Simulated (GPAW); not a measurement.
# Ballistic transport through a Ti chain with a Ge atom bridging one bond, cheap and dear, part 2 of 2

Wanted: the zero-bias transmission of a Ti chain with a Ge atom bridging one bond on a ladder of levels, with run times.

GPAW 26.7.0; GPAW LCAO, PAW setups; Landauer transmission from Green's functions with principal layers (ASE), zero bias.

So far, transmission at the Fermi level (one spin): step 2 (GPAW, dzp, PBE, GPAW) 3.03; step 3 (basis szp(dzp), PBE, GPAW) 2.95; step 4 (basis sz(dzp), PBE, GPAW) 2.94; step 5 (LDA) 3.11.

## Step 7: Comparison (continued)

Transmission, zone mean, sum over the listed spins against energy, zero at the Fermi level:

| energy (eV) | dzp | szp | sz | dzp-LDA |
| --- | --- | --- | --- | --- |
| -3.000 | 1.3e-5 | 1.1e-5 | 4.1e-10 | 2.2e-5 |
| -2.475 | 0.221 | 0.225 | 0.249 | 0.246 |
| -2.025 | 0.610 | 0.536 | 0.504 | 0.644 |
| -1.500 | 0.880 | 0.804 | 0.674 | 0.886 |
| -1.425 | 0.995 | 0.972 | 0.901 | 0.989 |
| -0.975 | 2.18 | 2.93 | 1.23 | 2.40 |
| -0.525 | 2.25 | 2.20 | 2.16 | 2.28 |
| 0.000 | 3.03 | 2.95 | 2.94 | 3.11 |
| 0.525 | 3.99 | 3.93 | 1.96 | 4.07 |
| 0.600 | 4.02 | 4.00 | 2.52 | 4.07 |
| 0.975 | 2.30 | 2.61 | 2.71 | 2.21 |
| 1.125 | 2.80 | 2.81 | 2.65 | 2.85 |
| 1.500 | 2.59 | 1.82 | 2.22 | 1.83 |
| 2.025 | 1.21 | 1.21 | 1.23 | 1.17 |
| 2.475 | 0.987 | 0.993 | 0.997 | 0.989 |
| 3.000 | 0.959 | 0.972 | 0.986 | 0.953 |

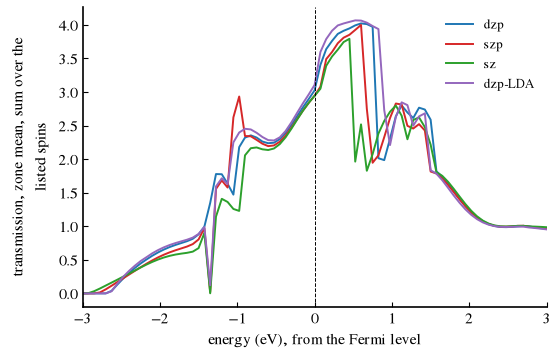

Transmission, zone mean, sum over the listed spins, plotted against energy.

## Step 8: Basis szp(dzp), density threshold 0.001, k-points along the lead 2

A smaller basis is cheaper in every inversion. The Hamiltonian is taken from the last density. The density threshold is one of the tests that end the cycle; the energy must settle too, so a loose value may not be the test that decides. The lead's own mesh along the current sets its density and potential; where the lead is aligned to the junction's end layer, a rigid shift drops out.

This step: GPAW LCAO, PAW setups; Landauer transmission from Green's functions with principal layers (ASE), zero bias (GPAW 26.7.0).

The input, run.py:

```python
import json
import numpy as np
from ase import Atoms
from ase.transport.calculators import TransportCalculator
from gpaw import GPAW, FermiDirac
from gpaw.lcao.tools import get_lcao_hamiltonian
from scipy.linalg import eigh

# The junction with lead layers at both ends, along the third cell vector
device = Atoms(
    ['Ti', 'Ti', 'Ti', 'Ti', 'Ti', 'Ti', 'Ti', 'Ge', 'Ti', 'Ti', 'Ti', 'Ti', 'Ti', 'Ti', 'Ti'],
    positions=[
        [4.50000, 4.50000, 1.15000],
        [4.50000, 4.50000, 3.45000],
        [4.50000, 4.50000, 5.75000],
        [4.50000, 4.50000, 8.05000],
        [4.50000, 4.50000, 10.35000],
        [4.50000, 4.50000, 12.65000],
        [4.50000, 4.50000, 14.95000],
        [6.41003, 4.50000, 16.20000],
        [4.50000, 4.50000, 17.45000],
        [4.50000, 4.50000, 19.75000],
        [4.50000, 4.50000, 22.05000],
        [4.50000, 4.50000, 24.35000],
        [4.50000, 4.50000, 26.65000],
        [4.50000, 4.50000, 28.95000],
        [4.50000, 4.50000, 31.25000]],
    cell=[[9.0, 0.0, 0.0], [0.0, 9.0, 0.0], [0.0, 0.0, 32.4]],
    pbc=True)

# One principal layer of the lead: the first 5 atoms of the device
lead = Atoms(
    ['Ti', 'Ti', 'Ti', 'Ti', 'Ti'],
    positions=[
        [4.50000, 4.50000, 1.15000],
        [4.50000, 4.50000, 3.45000],
        [4.50000, 4.50000, 5.75000],
        [4.50000, 4.50000, 8.05000],
        [4.50000, 4.50000, 10.35000]],
    cell=[[9.0, 0.0, 0.0], [0.0, 9.0, 0.0], [0.0, 0.0, 11.5]],
    pbc=True)

settings = dict(mode='lcao', basis='szp(dzp)', xc='PBE', h=0.2,
                occupations=FermiDirac(0.1), maxiter=250,
                mixer=dict(beta=0.1, nmaxold=8, weight=100.0),
                convergence=dict(density=0.001))
energies = np.arange(-3, 3 + 1e-9, 0.075)
eta = 0.0001
n1, n2 = 1, 1
# k and -k transmit alike, so half of the mesh across the current serves
mesh = [(i, j) for i in range(n1) for j in range(n2) if (i, j) <= (-i % n1, -j % n2)]
weights = np.array([1 if (i, j) == (-i % n1, -j % n2) else 2 for i, j in mesh]) / (n1 * n2)

# [... helper functions left out ...]
fermi_lead = ground_state(lead, (1, 1, 2), 'lead.txt')
fermi_device = ground_state(device, (1, 1, 3), 'device.txt')
# [... loop over the mesh left out, but for ...]
        # Shift the lead onto the potential of the device's first layer
        shift = ((H[:, 0, 0] - H0[:, 0, 0]) / S0[0, 0]).real.mean()
# [...]
kT = 8.617333e-5 * 500
bias = [0.1, 0.2, 0.5, 1.0, 1.5, 2.0]
# [... integrals and printing left out ...]
```

Launch:

```bash
> OMP_NUM_THREADS=1 OPENBLAS_NUM_THREADS=1 python run.py
```

The log of the run:

```text
basis functions: device 233, principal layer 80
Fermi level: lead -1.7115 eV, device -1.9780 eV; lead shifted by 0.0055 eV
largest coupling past the next layer 2.02e-07 eV, largest misfit of the first layer 0.194 eV
  E-E_F (eV)   T (one spin)  [channel counts left out]
    -3.000    5.9851e-08
    -2.925    5.7748e-08
    -2.850    5.9253e-04
    -2.775    6.2815e-03
    -2.700    3.6573e-02
    -2.625    1.2100e-01
    -2.550    2.1918e-01
    -2.475    2.6958e-01
    -2.400    2.8766e-01
    -2.325    3.0814e-01
    -2.250    3.4167e-01
    -2.175    3.9091e-01
    -2.100    4.5241e-01
    -2.025    5.1801e-01
    -1.950    5.7713e-01
    -1.875    6.2102e-01
[...]
2.475    9.9390e-01
     2.550    1.0033e+00
     2.625    1.0222e+00
     2.700    1.0038e+00
     2.775    9.9352e-01
     2.850    9.8805e-01
     2.925    9.8110e-01
     3.000    9.7253e-01
conductance at 500 K: 2.9832 G0 a cell; thermopower -7.997 uV/K
current from the zero-bias T(E) at 0.1 V: 23.152 uA
current from the zero-bias T(E) at 0.2 V: 46.515 uA
current from the zero-bias T(E) at 0.5 V: 118.09 uA
current from the zero-bias T(E) at 1.0 V: 236.98 uA
current from the zero-bias T(E) at 1.5 V: 340.28 uA
current from the zero-bias T(E) at 2.0 V: 430.02 uA
```

It took 3 min on 1 thread of AMD EPYC 7R43, shared host; peak memory 1.2 GiB.

The run finished with changed settings (basis = "szp(dzp)", conv = 0.001 and lead_nz = 2); it serves as a test.

Side by side:

| quantity | this run | sound run | difference |
| --- | --- | --- | --- |
| conductance (G₀) | 2.9832 | 3.1088 | -0.126 |
| largest coupling past the next principal layer (eV) | 2.018e-7 | 1.944e-7 | 7.4e-9 |
| largest misfit of the first principal layer (eV) | 0.19435 | 0.070849 | 0.123 |
| shift that aligns the lead (eV) | 0.0055387 | -0.0043815 | 0.00992 |
| basis functions of the junction | 233 | 419 | -186 |
| basis functions of a principal layer | 80 | 145 | -65 |
| transmission at the Fermi level (one spin) | 2.9472 | 3.0256 | -0.0785 |

The two runs differ clearly in the largest misfit of the first principal layer: 0.194 eV against 0.0708 eV.

## Step 9: Outcome

```yaml
conductance: 3.11 G₀
transmission_at_the_fermi_level_mean_of_the_spins: 3.03
```

**Reading.** In the dzp basis the junction conducts 3.11 G₀ at 500 K, with T = 3.03 a spin at the Fermi level; the sz basis reaches that conductance within 10 %. At the Fermi level the three most open eigenchannels pass 0.86, 0.81 and 0.74. Measured against the first run (dzp), the nearest curve is that of dzp-LDA (r.m.s. 0.30) and the farthest that of sz (0.50). Over the compared runs wall time goes from 206 s (sz) to 420 s (dzp), on a shared host. The geometry was built from estimated bond lengths and not relaxed, so the numbers describe this model structure. The run had no spin polarisation, so a magnetic state, which chains and small molecules with open shells often have, wasn't tested. An evenly spaced straight chain is an idealisation: free chains tend to dimerise, zigzag or, where a band edge lies near the Fermi level, turn magnetic. The currents use the zero-bias T(E) throughout, which holds only while the bias is small against the distance to the nearest feature. The thermopower isn't quoted: it samples T(E) farther from the Fermi level than the conductance does, and the energy grid wasn't tested for it.

[Logs are printed without paths, hosts, clocks, repeated set-up lines and the standing remarks that a program may print on its own settings, such as how far it seeks lower states.]

[Hosts, paths, dates, database ids (printed as entryN), source tags and the programs' standing remarks are cut or masked in the printed files.]
